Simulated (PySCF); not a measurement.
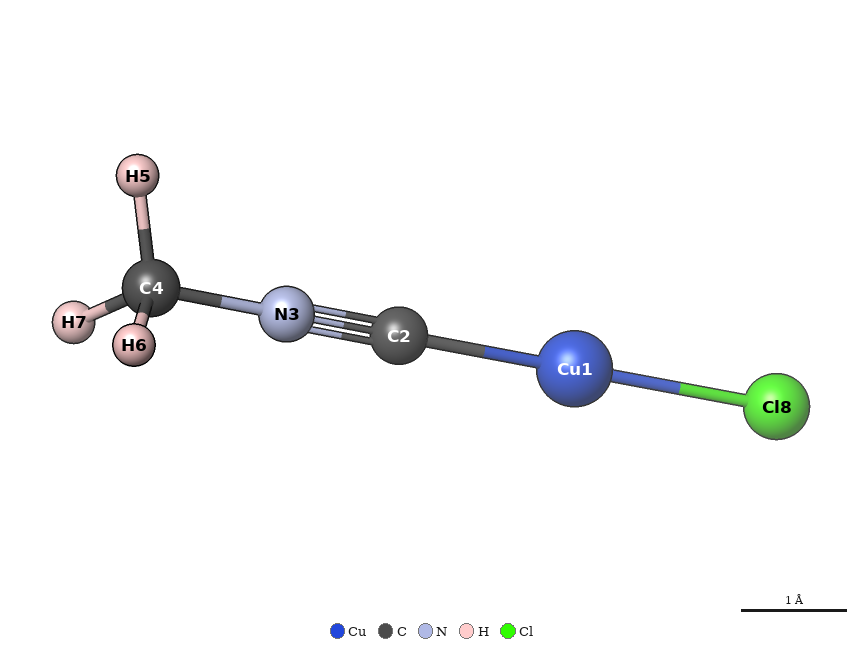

Orthographic view. Depth is shown by fading: the farther an atom, the more it takes the colour of the background. Charge 0, singlet. The computed structure is the end point of a PBE0-D3(BJ)/def2-SVP optimisation. No frequency run is at hand to confirm it as a minimum.

List all interatomic distances (Å) as a matrix.

```tsv
atom	Cu1	C2	N3	C4	H5	H6	H7	Cl8
Cu1	0.00							
C2	1.82	0.00						
N3	2.99	1.17	0.00					
C4	4.40	2.57	1.41	0.00				
H5	4.88	3.12	2.06	1.10	0.00			
H6	4.88	3.12	2.06	1.10	1.79	0.00		
H7	4.88	3.12	2.06	1.10	1.79	1.79	0.00	
Cl8	2.10	3.92	5.09	6.50	6.94	6.95	6.95	0.00
```

Timing: the PBE0-D3(BJ)/def2-SVP geometry optimisation behind this (8 atoms in its input) took 34 s (wall time) on one thread of Arm Neoverse V2, with a peak memory of 0.42 GiB. The host was shared, so the time is rough.
